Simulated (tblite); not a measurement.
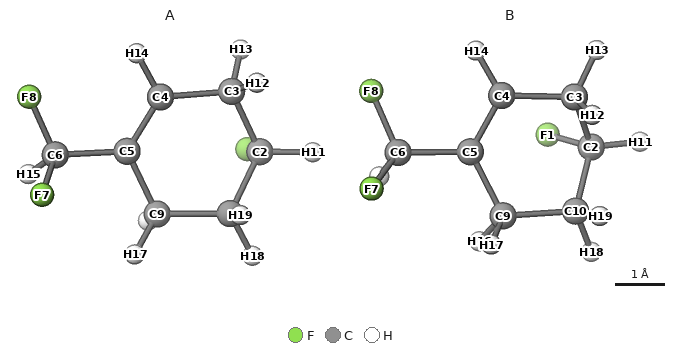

Two geometries of C7H9F3, drawn at one scale. One is the start of a relaxation, the other its converged end. The picture is a ball-and-stick view, seen face on.

Theory: tblite 0.8.0, GFN2-xTB geometry optimisation, gas phase. 

Which geometry has the lower energy?

Answer. Structure A is the relaxed one. F1 moves most after the best rigid fit: 0.88 Å. Largest moves by element: F 0.88 Å, H 0.83 Å, C 0.37 Å. Some distances before and after: C10–H18 1.129 → 1.091 Å, C2–C10 1.489 → 1.524 Å, C6–F8 1.385 → 1.353 Å, F1–C2 1.412 → 1.385 Å. Among the angles between lasting bonds that change: C2–C3–C4 104.2° → 112.8°, C3–C4–C5 117.8° → 123.6°, C3–C2–C10 105.9° → 111.5°. Groups turn about C2–C3 by about 40°, C3–C4 by about 30°, C5–C9 by about 30°. After 76 geometry steps the energy has fallen by 0.638 eV.

Time and hardware: the GFN2-xTB geometry optimisation behind this (19 atoms in its input) needed 0.55 s of wall time on one thread of Arm Neoverse V1, with a peak memory of 0.18 GiB. The host was shared with other jobs, which can slow a run.
